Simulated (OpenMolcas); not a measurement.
# A workflow on SnH2F (SMILES [F][SnH2]), part 2 of 3

OpenMolcas 26.06. The steps go on from the part before.

**5. The energy along one coordinate at SC-NEVPT2(3,3)/ANO-RCC-VDZP (DKH2, pt2 variant SC-NEVPT2) (run 4)**

Contents of step4.inp:

```
>>> EXPORT MOLCAS_PRINT=2
>>> COPY $CurrDir/step2.RasOrb $Project.RasOrb
>>> ForEach K in (1, 2, 3, 4, 5, 6, 7, 8, 9)

&GATEWAY
  Coord = $CurrDir/point$K.xyz
  Basis = ANO-RCC-VDZP
  Group = NoSym

&SEWARD

&RASSCF
  FileOrb = $Project.RasOrb
  Spin = 2
  Nactel = 3 0 0
  Inactive = 29
  Ras2 = 3
  OrbListing = Nothing

&CASPT2
  SC-NEVPT2
  Frozen = 19
>>> EndDo
```

Command:

```sh
$ export MOLCAS_MEM=1860
$ pymolcas step4.inp > step4.log
```

Log:

```text
--- Start Module: gateway ---

                                              &GATEWAY

                       available to each process: 1.9 GB of memory, 1 thread

++    Symmetry information:
      ---------------------

                    Character Table for C1

                             E
                    a        1  x, y, xy, Rz, z, xz, Ry, yz, Rx, I
--

++    Basis set information:
      ----------------------

      Basis set label: F.ANO-RCC...3S2P1D.

      Electronic valence basis set:
      ------------------
      Associated Effective Charge   9.000000 au
      Associated Actual Charge      9.000000 au
      Nuclear Model: Point charge

      Shell  nPrim  nBasis  Cartesian Spherical Contaminant
         s      14       3        X
         p       9       2        X
         d       4       1                 X

      Basis set label: SN.ANO-RCC...6S5P3D1F.

      Electronic valence basis set:
      ------------------
      Associated Effective Charge  50.000000 au
      Associated Actual Charge     50.000000 au
      Nuclear Model: Point charge

      Shell  nPrim  nBasis  Cartesian Spherical Contaminant
         s      22       6        X
         p      19       5        X
         d      13       3                 X
         f       5       1                 X

      Basis set label: H.ANO-RCC...2S1P.

      Electronic valence basis set:
      ------------------
      Associated Effective Charge   1.000000 au
      Associated Actual Charge      1.000000 au
      Nuclear Model: Point charge

      Shell  nPrim  nBasis  Cartesian Spherical Contaminant
         s       8       2        X
         p       4       1        X
--

++    Molecular structure info:
      -------------------------

                    ************************************************
                    **** Cartesian Coordinates / bohr, angstrom ****
                    ************************************************

     Center  Label                x              y              z                     x              y              z
        1      F1              -2.635830      -0.368893       1.001589             -1.394821      -0.195210       0.530018
        2      SN2              0.053479      -0.457692      -0.884959              0.028300      -0.242200      -0.468300
        3      H3               2.237625      -1.992527       0.990405              1.184100      -1.054400       0.524100
        4      H4               0.747765       2.695127      -1.354367              0.395700       1.426200      -0.716700

                    ***************************************
                    *    InterNuclear Distances / bohr    *
                    ***************************************

               1 F1            2 SN2           3 H3            4 H4
    1 F1       0.000000
    2 SN2      3.286233        0.000000
    3 H3       5.136815        3.262392        0.000000
    4 H4       5.136873        3.262307        5.449013        0.000000

                    *******************************************
                    *    InterNuclear Distances / angstrom    *
                    *******************************************

               1 F1            2 SN2           3 H3            4 H4
    1 F1       0.000000
    2 SN2      1.739000        0.000000
    3 H3       2.718285        1.726384        0.000000
    4 H4       2.718316        1.726338        2.883494        0.000000
--

            Nuclear Potential Energy            171.27526290 au

--- Stop Module: gateway /rc=_RC_ALL_IS_WELL_ ---

--- Start Module: seward ---

                                              &SEWARD

                       available to each process: 1.9 GB of memory, 1 thread

               SEWARD will generate:
                  Multipole Moment integrals up to order  2
                  Kinetic Energy integrals
                  Nuclear Attraction integrals (point charge)
                  One-Electron Hamiltonian integrals
                  Velocity integrals
                  Relativistic Douglas-Kroll-Hess integrals:
                    - Parametrization         : EXP
                    - DKH order of Hamiltonian: 2
                    - DKH order of Properties : 0
                         - multipole moment operators
                         - electric potential operators
                         - contact operators
                  Orbital angular momentum around ( -0.2885  -0.4341  -0.6206 )
                  Velocity quadrupole around ( -0.2885  -0.4341  -0.6206 )
                  Atomic mean-field integrals
                  Two-Electron Repulsion integrals

                   Integrals are discarded if absolute value <: 1.00E-14
                   Integral cutoff threshold is set to       <: 1.00E-16

            Nuclear Potential Energy            171.27526290 au

      Basis set specifications :
      Symmetry species         a
      Basis functions           67

--- Stop Module: seward /rc=_RC_ALL_IS_WELL_ ---
--- Module seward spent 5 seconds ---

--- Start Module: rasscf ---

                                              &RASSCF

                       available to each process: 1.9 GB of memory, 1 thread

      Header of the ONEINT file:
      --------------------------

      OrdInt status: non-squared

[... 77 lines left out ...]
                                         RASSCF iterations: Energy and convergence statistics
[... 23 lines left out ...]
      conf/sym  111     Coeff  Weight
[... 24 lines left out ...]
      Final state energy(ies):
[... 118 lines left out ...]
      Spin density orbitals for root   1 are written to the SPDORB.1 file
[... 93 lines left out ...]
      Reference energy:       -6273.1570270530
[... 16 lines left out ...]
      Total energy:           -6273.7351494616
[... 256 lines left out ...]
      Convergence after 18 iterations
[... 16 lines left out ...]
      Natural orbitals and occupation numbers for root  1
[... 23 lines left out ...]
::    RASSCF root number  1 Total energy:  -6273.18322890
[... 127 lines left out ...]
 ###    WARNING: User changed nr of frozen orbitals.                         ###
[... 84 lines left out ...]
      Total energy:           -6273.7644279642
[... 15 lines left out ...]
      Reference weight:           0.88181
[... 262 lines left out ...]
      Note: transformation to natural orbitals
[... 12 lines left out ...]
      *                                                    Final results                                                     *
[... 20 lines left out ...]
      Von Neumann Entropy (Root   1) =  0.61315
[... 172 lines left out ...]
      Imaginary shift                            0.00
[... 40 lines left out ...]
      Reference weight:           0.87820
[... 27 lines left out ...]
::    SC-NEVPT2 Root  1     Total energy:  -6273.75746688
[... 251 lines left out ...]
      printout of CI-coefficients larger than  0.05 for root  1
[... 13 lines left out ...]
++    Final optimization conditions:
[... 46 lines left out ...]
      Dipole Moment (debye):
[... 161 lines left out ...]
 Compute H0 matrices for state    1
[... 29 lines left out ...]
  FINAL SC-NEVPT2 RESULT:
[... 182 lines left out ...]
      Nuclear repulsion energy =  118.48836657
[... 90 lines left out ...]
      energy=   -6273.102330
[... 17 lines left out ...]
      RASSCF energy for state  1                  -6273.10233031
[... 127 lines left out ...]
      Natural orbitals for root   1 are written to the RASORB.1 file
[... 92 lines left out ...]
  FINAL PC-NEVPT2 RESULT:
[... 15 lines left out ...]
      Reference energy:       -6273.1023303059
[... 248 lines left out ...]
                                         RASSCF iterations: Energy and convergence statistics
[... 23 lines left out ...]
      conf/sym  111     Coeff  Weight
[... 24 lines left out ...]
      Final state energy(ies):
[... 118 lines left out ...]
      Spin density orbitals for root   1 are written to the SPDORB.1 file
[... 93 lines left out ...]
      Reference energy:       -6273.0740831717
[... 16 lines left out ...]
      Total energy:           -6273.6141912474
[... 256 lines left out ...]
      Convergence after 29 iterations
[... 16 lines left out ...]
      Natural orbitals and occupation numbers for root  1
[... 23 lines left out ...]
::    RASSCF root number  1 Total energy:  -6273.07455790
[... 129 lines left out ...]
 ###    WARNING: User changed nr of frozen orbitals.                         ###
[... 84 lines left out ...]
      Total energy:           -6273.6115380945
[... 15 lines left out ...]
      Reference weight:           0.89109
[... 262 lines left out ...]
      Note: transformation to natural orbitals
[... 12 lines left out ...]
      *                                                    Final results                                                     *
[... 20 lines left out ...]
      Von Neumann Entropy (Root   1) =  0.68338
[... 174 lines left out ...]
      Imaginary shift                            0.00
[... 40 lines left out ...]
      Reference weight:           0.89115
[... 27 lines left out ...]
::    SC-NEVPT2 Root  1     Total energy:  -6273.61022691
[... 251 lines left out ...]
      printout of CI-coefficients larger than  0.05 for root  1
[... 12 lines left out ...]
++    Final optimization conditions:
[... 46 lines left out ...]
      Dipole Moment (debye):
[... 67 lines left out ...]
      NBO located      1.000 non-bonded electrons on atom SN2
      NBO located      1.000 non-bonded electrons on atom SN2
      NBO located      1.000 non-bonded electrons on atom SN2
      NBO located      1.000 non-bonded electrons on atom SN2
      NBO located      1.000 non-bonded electrons on atom SN2
      NBO located      1.000 non-bonded electrons on atom SN2
      NBO located      1.000 non-bonded electrons on atom SN2
      NBO located      1.000 non-bonded electrons on atom SN2
      NBO located      1.000 non-bonded electrons on atom SN2
      NBO located      1.000 non-bonded electrons on atom SN2
      NBO located      1.000 non-bonded electrons on atom SN2
      NBO located      1.000 non-bonded electrons on atom SN2
      NBO located      1.000 non-bonded electrons on atom SN2
      The remaining    1.959 electrons are to be considered as diffuse
--

--

      Average orbitals are written to the RASORB file
      Natural orbitals for root   1 are written to the RASORB.1 file
      Spin density orbitals for root   1 are written to the SPDORB.1 file

--- Stop Module: rasscf /rc=_RC_ALL_IS_WELL_ ---
--- Module rasscf spent 1 second ---

--- Start Module: caspt2 ---

                                              &CASPT2

                       available to each process: 1.9 GB of memory, 1 thread

 ###############################################################################
 ###    WARNING: User changed nr of frozen orbitals.                         ###
 ###############################################################################

++    Wave function specifications:
      -----------------------------

      Number of closed shell electrons          20
      Number of electrons in active shells       3
      Max number of holes in RAS1 space          0
      Max number of electrons in RAS3 space      0
      Number of inactive orbitals               10
      Number of active orbitals                  3
      Number of secondary orbitals              35
      Spin quantum number                      0.5
      State symmetry                             1
      Number of CSFs                             8
      Number of CASSCF root(s) available         1
      NEVPT2 state passed to geometry opt.       1
      A file JOBMIX will be created
      This is a CASSCF or RASSCF reference function
--

++    Orbital specifications:
      -----------------------

      Symmetry species                           1
                                                 a
      Frozen orbitals                           19
      Inactive orbitals                         10
      Active orbitals                            3
      Secondary orbitals                        35
      Deleted orbitals                           0
      Number of basis functions                 67
--

++    NEVPT2 specifications:
      ----------------------

      Type of calculation                        SS-NEVPT2
      Internal contraction for energies          partially and strongly contracted
                                                 (PC-NEVPT2 and SC-NEVPT2)
      Denominator threshold for SC-NEVPT2        1.00E-09
      Fock operator                              state-specific
      0th-order Hamiltonian                      DYALL
      IPEA shift                                 0.00
      Real shift                                 0.00
      Imaginary shift                            0.00
      The input orbitals will be transformed to quasi-canonical
--

--------------------------------------------------------------------------------
 Estimated memory requirements:
  POLY3 :                   250248
  RHS:                      292414
  SIGMA :                   325600
  PRPCTL:                        0
 Available workspace:    232488776

++ NEVPT2 computation for group   1

********************************************************************************
 Multi-State initialization phase begins for group   1
--------------------------------------------------------------------------------
********************************************************************************
 Compute H0 matrices for state    1
--------------------------------------------------------------------------------
--------------------------------------------------------------------------------
 H0 matrices have been computed.

********************************************************************************
  NEVPT2 EQUATION SOLUTION
--------------------------------------------------------------------------------

  Total nr of NEVPT2 parameters:
   Before reduction:      122220
   After  reduction:      117560

 Variance of |WF0>:       2.8600771196
-----------------------------------------------------------------------------------------------------------------------------

  FINAL PC-NEVPT2 RESULT:

      Reference energy:       -6273.0742051250
      E2 (Non-variational):      -0.5350983395
      E2 (Variational):          -0.5350983395
      Total energy:           -6273.6093034645
      Residual norm:              0.0000000000
      Reference weight:           0.89116

      Contributions to the PC-NEVPT2 correlation energy
      Active & Virtual Only:         -0.0052144444
      One Inactive Excited:          -0.0953404431
      Two Inactive Excited:          -0.4345434521

  FINAL SC-NEVPT2 RESULT:

      Reference energy:       -6273.0742051250
      E2 (Non-variational):      -0.5350919818
      E2 (Variational):          -0.5350919818
      Total energy:           -6273.6092971068
      Residual norm:              0.0000000000
      Reference weight:           0.89117

      Contributions to the SC-NEVPT2 correlation energy
      Active & Virtual only:         -0.0052144486
      One Inactive Excited:          -0.0953341561
      Two Inactive Excited:          -0.4345433771

   (Skip denominator check etc. with SC-NEVPT2 wavefunction)

   (Skipping property calculation,
    use PROP keyword to activate)
--

  Total SC-NEVPT2 energies:
::    SC-NEVPT2 Root  1     Total energy:  -6273.60929711

  A NEW JOBIPH FILE NAMED 'JOBMIX' IS PREPARED.
********************************************************************************
--- Stop Module: caspt2 /rc=_RC_ALL_IS_WELL_ ---

>>> END FOREACH

.##################.
.# Happy landing! #.
.##################.

    Timing: Wall=82.46 User=71.95 System=10.41
```

Wall time 83 s (1 thread of Arm Neoverse V2, shared host); peak memory 0.45 GiB.

The scan, from its lowest point:

```
Sn2–F1 (Å)  energy (kJ/mol)
     1.739             74.9
     1.932              0.0
     2.125             16.3
     2.415             97.8
     2.801            222.6
     3.284            392.5
     3.864            399.5
     4.636            402.9
     5.795            405.3
```

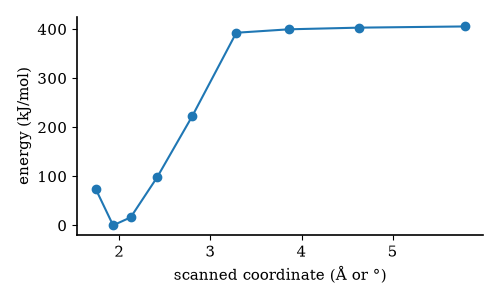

Energy along the scan.

[end of part 2 of 3]
